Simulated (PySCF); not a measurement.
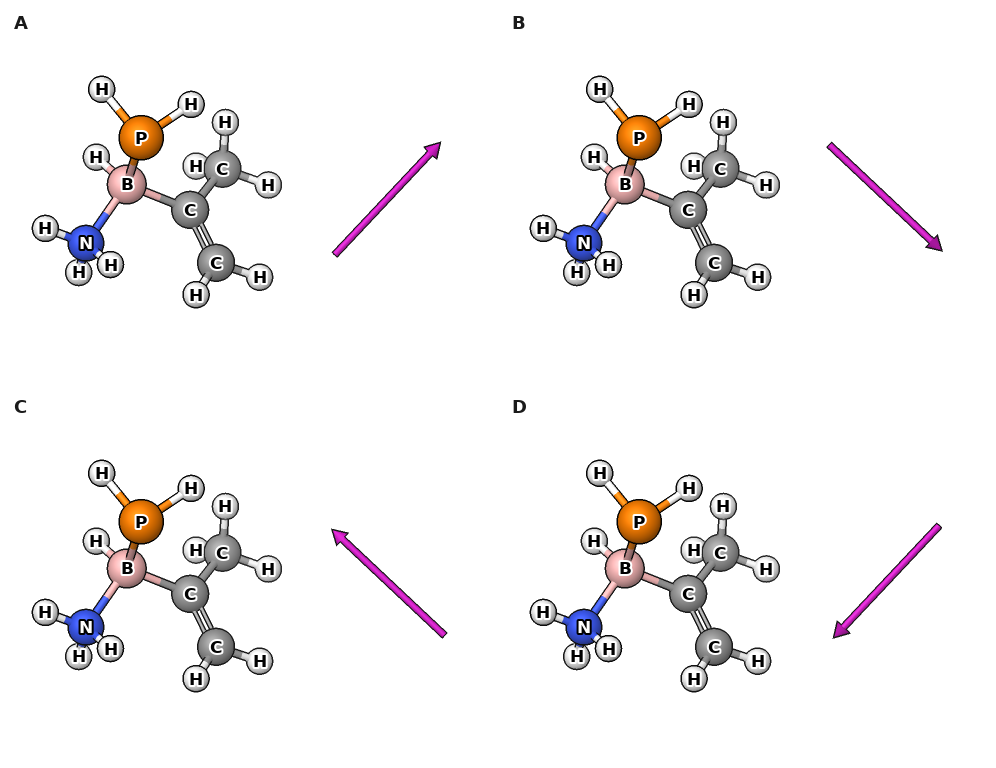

The same molecule four times, each with an arrow. The computed structure is the end point of a GFN2-xTB optimisation. No frequency run is at hand to confirm it as a minimum. Properties computed with CAM-B3LYP/def2-SVPD, gas phase (PySCF 2.14.0).

Which arrow points along the dipole moment, from the negative to the positive end?

D. The dipole moment is 4.53 D.

The geometry is semi-empirical. Around B, P such bond lengths and angles can be off by a tenth of an ångström or more and by several degrees, and values that hang on the shape move with them.

The TDDFT CAM-B3LYP/def2-SVPD run behind this (17 atoms in its input) took 73 s on one thread of Arm Neoverse N1, with a peak memory of 0.93 GiB. The host was shared with other jobs, which can slow a run.
